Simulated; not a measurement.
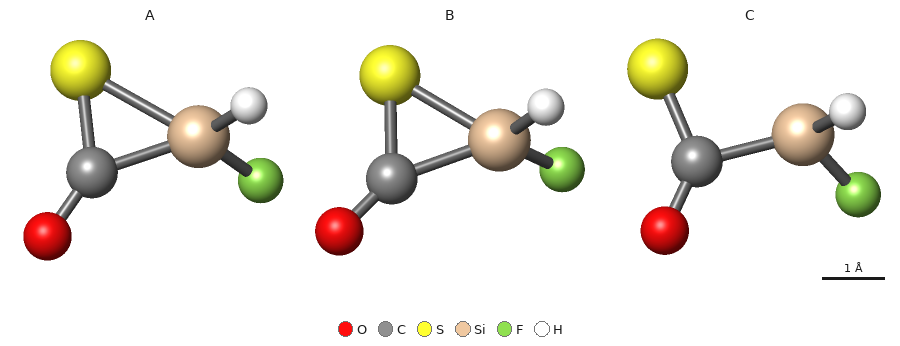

3 geometries from one relaxation of CHFOSSi, in shuffled order. A ball-and-stick model, seen at a tilt.

The run prepares an end point of a later path (inversion) calculation, from a guessed geometry.

The calculation used RKS B3LYP/STO-3G. Settings: no spin polarisation; force threshold 0.015 eV/Å; at most 40 steps.

Order the frames from highest to lowest energy.

Answer. C, A, B. They are steps 0, 2, 11, at +2.259 eV, +0.312 eV relative to the last. The largest move after the best rigid fit is that of the S atom, 0.55 Å. By element the largest moves are S 0.55 Å, F 0.46 Å, O 0.44 Å, C 0.33 Å, Si 0.15 Å, H 0.10 Å. Near-neighbour distances that change, for instance: S–Si 2.604 → 2.140 Å, C–S 1.685 → 1.825 Å, C–Si 1.775 → 1.855 Å, H–Si 1.520 → 1.454 Å. New bonds form: S–Si (2.60 → 2.14 Å). Bond angles that change, for instance: S–C–Si 97.6° → 71.1°, O–C–Si 128.7° → 153.1°, C–Si–F 115.2° → 122.7°. The energy falls by 2.259 eV in 9 accepted moves (11 points after the start). Largest force component: 4.1 eV/Å at the start, 0.0074 eV/Å at the end. The line search rejected the trial steps at points 4, 10 of the run.

Limits of the set-up: STO-3G is a minimal basis, so the numbers are rough.

Cost: the B3LYP/STO-3G relaxation behind this (6 atoms in its input) took 28 s of wall time on one thread (processor not recorded). The command was `dft run input.yaml --threads 1 --pin off --max-ram 2048MiB --backend cpu --events-out ev --progress --plain --runs-dir out`. The program was a development build.
